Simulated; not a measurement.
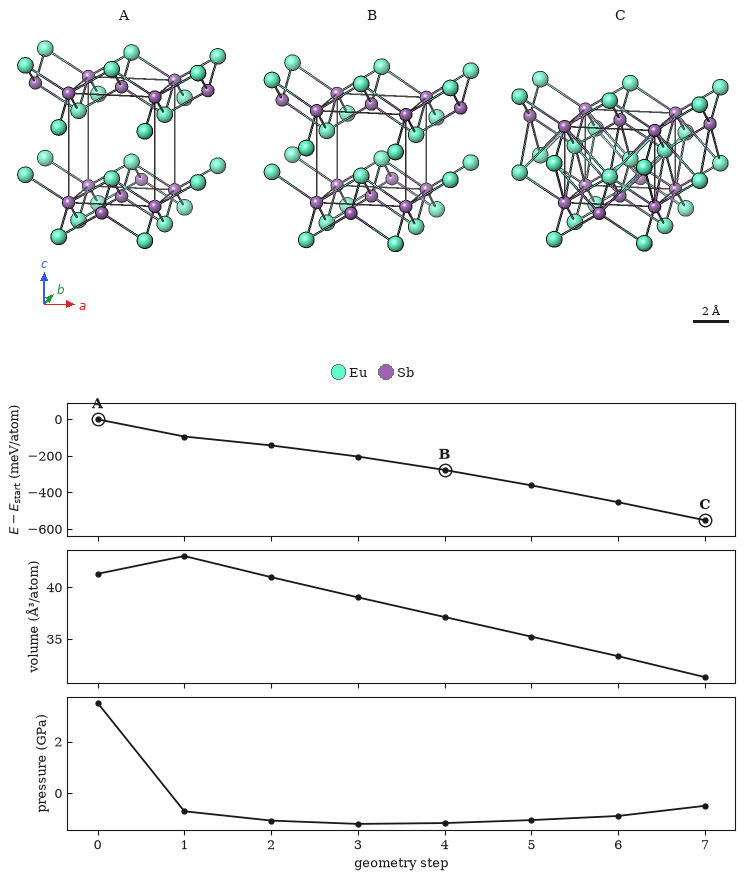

Frames of a relaxation of solid EuSb (built on the PbO type), marked on the history of the run. A ball-and-stick model of the cell of the calculation, seen slightly off an axis.

Computed with an electronic-structure code, DFT PBEsol, scalar-relativistic, plane waves, PAW. (plane-wave cutoff 420 eV; k-point mesh 6 × 6 × 6; occupations gaussian; smearing width 0.05 eV; collinear spin; cell and atoms relaxed; force threshold 0.01 eV/Å; at most 60 steps)

What happens along the run?

Answer. The run was cut off at its time limit before the relaxation converged, so the last structure is only a point on the way. The largest moves relative to the cell, 0.58 Å, are those of Eu atoms. Sb stays in place. The volume changes by −24.2 %, with a = b 5.080 → 5.306 Å (+4.4 %), c 6.402 → 4.450 Å (−30.5 %). Some distances before and after: Eu–Sb 5.507 → 3.867 Å, Eu–Sb 2.958 → 3.117 Å. New near contacts form: Eu–Sb (5.51 → 3.87 Å). The space group stays P4/nmm (No. 129). Over 7 geometry steps the energy falls by 552 meV per atom. The largest force component goes from 1.1 to 0.84 eV/Å. Pressure: 3.50 GPa at the start and −0.49 GPa at the end. From step 0 to 4: Eu atoms move most (0.41 Å), volume −10.1 %, energy −277 meV per atom. From step 4 to 7: Eu atoms move most (0.25 Å), volume −15.7 %, energy −275 meV per atom.

Limits of the set-up: 4f states are treated without a Hubbard U.

Cost: the PBEsol cell relaxation behind this (4 atoms in its input) was stopped at its time limit after 2.7 min of wall time on 4 threads (processor not recorded). The command was `dft run input.yaml --threads 4 --pin off --max-ram 4096MiB --backend cpu --events-out ev --progress --plain --runs-dir out`. The program was a development build.
